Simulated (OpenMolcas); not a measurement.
# GaSiH4F (SMILES [F][GaH][SiH3]): methods side by side

GaSiH4F: 7 atoms, total charge 0, spin state singlet. As SMILES, `[F][GaH][SiH3]`. Geometry: relaxed at PBE0-D4/def2-TZVP.

Each level gives the HOMO–LUMO gap (eV). The values are calculated.

```
          level             kind     program  value (eV)  CPU time
    HF/def2-SVP     Hartree–Fock  OpenMolcas       11.64     4.4 s
 SVWN5/def2-SVP              LDA  OpenMolcas        4.03      10 s
  BLYP/def2-SVP              GGA  OpenMolcas        4.10      13 s
  TPSS/def2-SVP         meta-GGA  OpenMolcas        4.44      17 s
r2SCAN/def2-SVP         meta-GGA  OpenMolcas        4.66      16 s
 B3LYP/def2-SVP    global hybrid  OpenMolcas        5.67      15 s
 BHLYP/def2-SVP    global hybrid  OpenMolcas        7.94      12 s
M06-2X/def2-SVP  hybrid meta-GGA  OpenMolcas        7.74      15 s
```

All-electron rows without a relativistic Hamiltonian named are non-relativistic. The values span 4.03 to 11.64 eV. Orbital gaps aren't excitation energies; they tend to grow with the share of exact exchange. Times are those of the runs behind each value, whatever else they computed, on shared processors: orders of magnitude only.

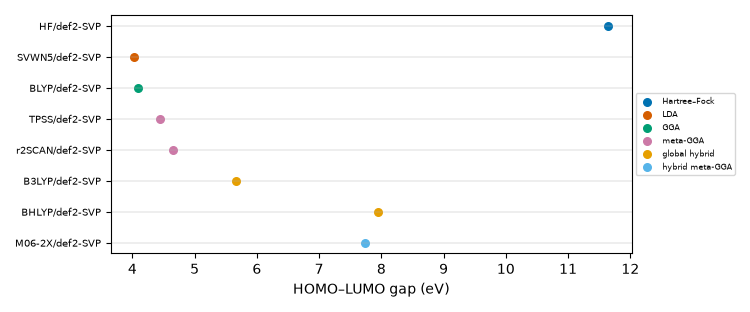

The values of the table, level by level.

Cost: 8 timed runs behind this (inputs of 7 atoms) took 4.5 to 17 s of wall time each (median 14 s), on one thread of AMD EPYC 9B45 (Zen 5). Launch command of the longest: `pymolcas calc.inp > calc.log`. The hosts were shared with other jobs, which can slow a run.
